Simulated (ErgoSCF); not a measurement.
# CH2N (SMILES C=[N]) at 6 levels

Aim: a comparison of 6 runs (UHF/STO-3G, UHF/3-21G, UHF/Turbomole-SV, UBP86/STO-3G, UB3LYP/6-31G*, UPBE0/def2-SVP) of CH2N. 

Program for the calculation: ErgoSCF 3.8.

## Step 1: The molecule

The species is CH2N (4 atoms), typed as a doublet with charge 0. As SMILES, `C=[N]`. The coordinates come from a GFN2-xTB relaxation.

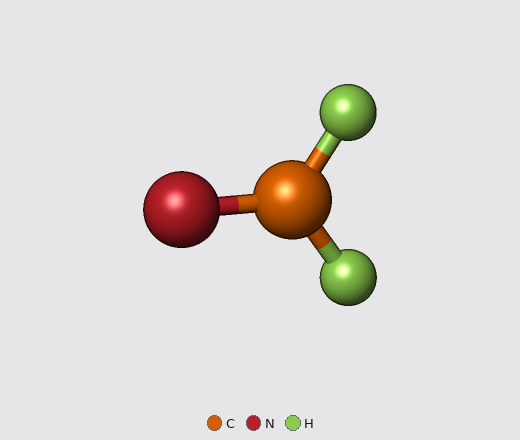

Viewed from a chosen angle; carbon orange, nitrogen red, hydrogen green.

## Step 2: The energy at UHF/STO-3G (run 1)

input.ego

```
# HF on CH2N
set_nthreads(1)
molecule_inline
C    0.00512116   0.00360938  -0.00011338
N    1.37632533   1.11325656   1.46589835
H   -1.63468869   0.86704414  -0.92980195
H    0.25326110  -1.98391007  -0.53598302
EOF
scf.use_diagonalization = 1
scf.max_number_of_iterations = 120
spin_polarization = 1
basis = "STO-3G"
scf.output_mulliken_pop = 1
tmpdir = "."
run "HF"
```

The basis set STO-3G is read from a file made from the Basis Set Exchange's data (not shown).

Started as:

```sh
$ ergo < input.ego
```

The log of the run:

```text
INMA ERGO version 3.8
[... 50 lines left out ...]
INSC nuclearEnergy, energy_2el, energy = 28.021144, 60.167126, -92.210275
[... 54 lines left out ...]
INSC nuclearEnergy, energy_2el, energy = 28.021144, 60.071384, -92.237692
[... 58 lines left out ...]
INSC nuclearEnergy, energy_2el, energy = 28.021144, 60.066363, -92.237780
[... 55 lines left out ...]
INSC nuclearEnergy, energy_2el, energy = 28.021144, 60.067090, -92.237818
[... 47 lines left out ...]
RESC CONVERGED after  23 iterations.
[... 5 lines left out ...]
INSC SCF: dipole_moment_z [atomic units] =      -0.46059946
[... 10 lines left out ...]
INSC Sum of Mulliken atomic spin densities:       1.0000000
```

Run time: 0.93 s. Hardware: 1 thread of Arm Neoverse V2, shared host; peak memory 0.26 GiB.

## Step 3: A single-point energy at UHF/3-21G (run 2)

run.inp

```
# HF on CH2N
set_nthreads(1)
tmpdir = "."
scf.output_mulliken_pop = 1
basis = "3-21G"
scf.use_diagonalization = 1
scf.max_number_of_iterations = 120
spin_polarization = 1
molecule_inline Angstrom
C  0.002710 0.001910 -0.000060
N  0.728320 0.589110 0.775720
H  -0.865040 0.458820 -0.492030
H  0.134020 -1.049840 -0.283630
EOF
run "HF"
```

The basis set 3-21G is read from a file made from the Basis Set Exchange's data (not shown).

Started as:

```sh
$ ergo run.inp
```

The log of the run:

```text
INMA ERGO version 3.8
[... 29 lines left out ...]
INSC nuclearEnergy, energy_2el, energy = 28.021144, 71.640892, -89.905336
[... 58 lines left out ...]
INSC nuclearEnergy, energy_2el, energy = 28.021144, 59.866189, -92.889774
[... 55 lines left out ...]
INSC nuclearEnergy, energy_2el, energy = 28.021144, 59.594334, -92.900053
[... 56 lines left out ...]
INSC nuclearEnergy, energy_2el, energy = 28.021144, 59.597199, -92.901442
[... 57 lines left out ...]
INSC nuclearEnergy, energy_2el, energy = 28.021144, 59.596890, -92.901448
[... 47 lines left out ...]
RESC CONVERGED after  26 iterations.
[... 5 lines left out ...]
INSC SCF: dipole_moment_z [atomic units] =      -0.61032849
[... 10 lines left out ...]
INSC Sum of Mulliken atomic spin densities:       1.0000000
```

It took 1.1 s on 1 thread of Arm Neoverse V2, shared host; peak memory 0.26 GiB.

Run 3 isn't shown in full; the table further down has it.

## Step 4: The energy at UBP86/STO-3G (run 4)

input.ego

```
# CH2N
set_nthreads(1)
charge = 0
scf.use_diagonalization = 1
tmpdir = "."
spin_polarization = 1
XC.radint = 1e-11
basis = "STO-3G"
scf.max_number_of_iterations = 120
XC.sparse_mode = 0
scf.output_mulliken_pop = 1
XC.angint = 41
molecule_inline
C    0.00512116   0.00360938  -0.00011338
N    1.37632533   1.11325656   1.46589835
H   -1.63468869   0.86704414  -0.92980195
H    0.25326110  -1.98391007  -0.53598302
EOF
run "BP86"
```

The basis set STO-3G is read from a file made from the Basis Set Exchange's data (not shown).

Started as:

```sh
$ ergo input.ego
```

The log of the run:

```text
INMA ERGO version 3.8
[... 46 lines left out ...]
INSC nuclearEnergy, energy_2el, energy = 28.021144, 64.383260, -91.117708
[... 63 lines left out ...]
INSC nuclearEnergy, energy_2el, energy = 28.021144, 59.762023, -92.752235
[... 64 lines left out ...]
INSC nuclearEnergy, energy_2el, energy = 28.021144, 59.673840, -92.759803
[... 62 lines left out ...]
INSC nuclearEnergy, energy_2el, energy = 28.021144, 59.673188, -92.759846
[... 51 lines left out ...]
RESC CONVERGED after  21 iterations.
[... 5 lines left out ...]
INSC SCF: dipole_moment_z [atomic units] =      -0.47018996
[... 10 lines left out ...]
INSC Sum of Mulliken atomic spin densities:       1.0000000
```

Run time: 1.6 s. Hardware: 1 thread of Arm Neoverse V2, shared host; peak memory 0.26 GiB.

Run 5 isn't shown in full; the table further down has it.

## Step 5: The energy at UPBE0/def2-SVP (run 6)

mol.xyz

```xyz
4

C      0.002710     0.001910    -0.000060
N      0.728320     0.589110     0.775720
H     -0.865040     0.458820    -0.492030
H      0.134020    -1.049840    -0.283630
```

ergo.in

```
set_nthreads(1)
XC.angint = 41
scf.output_mulliken_pop = 1
basis = "def2-SVP"
charge = 0
scf.use_diagonalization = 1
spin_polarization = 1
scf.max_number_of_iterations = 120
XC.radint = 1e-11
XC.sparse_mode = 0
tmpdir = "."
molecule "mol.xyz"
run "PBE0"
```

The basis set def2-SVP is read from a file made from the Basis Set Exchange's data (not shown).

Started as:

```sh
$ ergo ergo.in
```

The log of the run:

```text
INMA ERGO version 3.8
[... 30 lines left out ...]
INSC nuclearEnergy, energy_2el, energy = 28.021144, 43.309040, -35.103754
[... 61 lines left out ...]
INSC nuclearEnergy, energy_2el, energy = 28.021144, 59.589108, -93.764445
[... 63 lines left out ...]
INSC nuclearEnergy, energy_2el, energy = 28.021144, 59.560334, -93.792758
[... 65 lines left out ...]
INSC nuclearEnergy, energy_2el, energy = 28.021144, 59.597243, -93.793254
[... 62 lines left out ...]
INSC nuclearEnergy, energy_2el, energy = 28.021144, 59.600100, -93.793272
[... 51 lines left out ...]
RESC CONVERGED after  25 iterations.
[... 5 lines left out ...]
INSC SCF: dipole_moment_z [atomic units] =      -0.59955461
[... 10 lines left out ...]
INSC Sum of Mulliken atomic spin densities:       1.0000000
```

It took 8.7 s on 1 thread of Arm Neoverse V2, shared host; peak memory 0.26 GiB.

## Step 6: All runs side by side

```csv
run,level,solver,SCF iteration cap,SCF convergence threshold,energy (Eh),dipole moment (D),⟨S²⟩,wall time
1,UHF/STO-3G,diagonalisation,120,–,-92.237818,1.84,1.002,0.93 s
2,UHF/3-21G,diagonalisation,120,–,-92.901448,2.44,0.933,1.1 s
3,UHF/Turbomole-SV,purification,99,1e-05,-93.317054,2.62,0.944,2.7 s
4,UBP86/STO-3G,diagonalisation,120,–,-92.759846,1.88,0.756,1.6 s
5,UB3LYP/6-31G* (spherical functions),diagonalisation,120,–,-93.977718,2.37,0.759,6.6 s
6,UPBE0/def2-SVP,diagonalisation,120,–,-93.793273,2.39,0.761,8.7 s
```

## Step 7: What came out

| quantity | value |
| --- | --- |
| run 6: total energy | -93.79327 Eh |
| run 6: dipole moment | 2.39 D |
| run 6: ⟨S²⟩ | 0.761 |

**Reading.** The dipole moment runs from 1.84 D (UHF/STO-3G) to 2.62 D (UHF/Turbomole-SV). Basis or surroundings differ between these two runs. Totals of different functionals can't be ranked against each other. Spin contamination: run 1 ⟨S²⟩ = 1.00, run 2 ⟨S²⟩ = 0.93, run 3 ⟨S²⟩ = 0.94. All runs together took 22 s, the longest 8.7 s.
